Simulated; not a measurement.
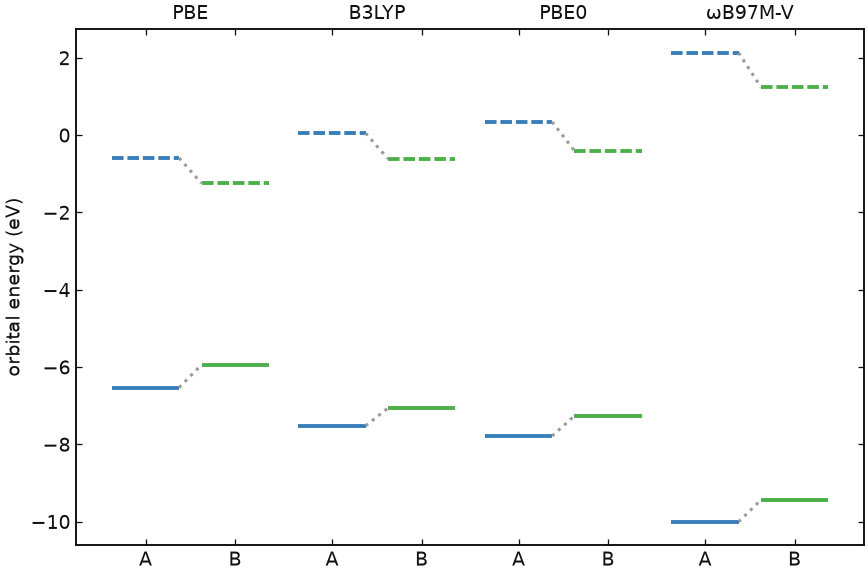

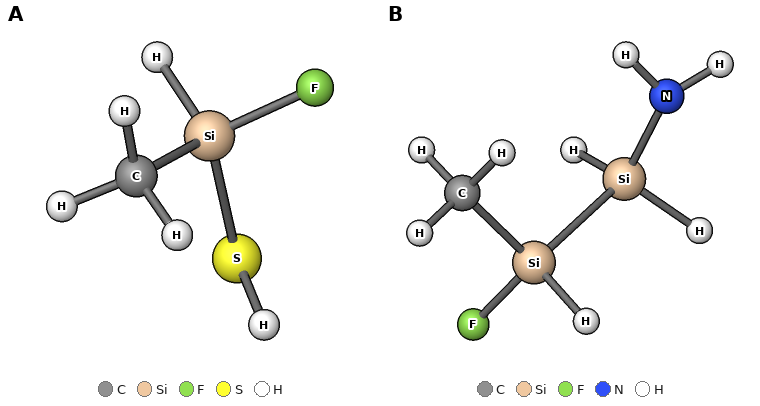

One change: A, CH₅FSSi (SMILES C[Si@@H](F)S), becomes B, CH₈FNSi₂ (SMILES C[Si@@H](F)[SiH2]N). SH on Si is replaced by SiNH₄ (bound through Si). HOMO (solid) and LUMO (dashed) computed in def2-TZVPP at PBE0-D4/def2-TZVP geometries, both minima by their frequencies, gas phase. Empty levels above zero depend strongly on the basis.

What does the change do to HOMO and LUMO?

PBE: the HOMO rises by 0.59 eV, the LUMO falls by 0.66 eV, and the separation goes from 5.94 to 4.70 eV. B3LYP: the HOMO rises by 0.46 eV, the LUMO falls by 0.66 eV, and the separation goes from 7.57 to 6.45 eV. PBE0: the HOMO rises by 0.53 eV, the LUMO falls by 0.75 eV, and the separation goes from 8.13 to 6.85 eV. ωB97M-V: the HOMO rises by 0.57 eV, the LUMO falls by 0.89 eV, and the separation goes from 12.14 to 10.68 eV.

Do the functionals agree on the effect?

They agree on the direction for both levels; the HOMO shift lies between 0.46 and 0.59 eV and the LUMO shift between −0.89 and −0.66 eV, while the separations themselves differ by up to 6.2 eV between functionals.

Caveats: one conformer of each flexible molecule.
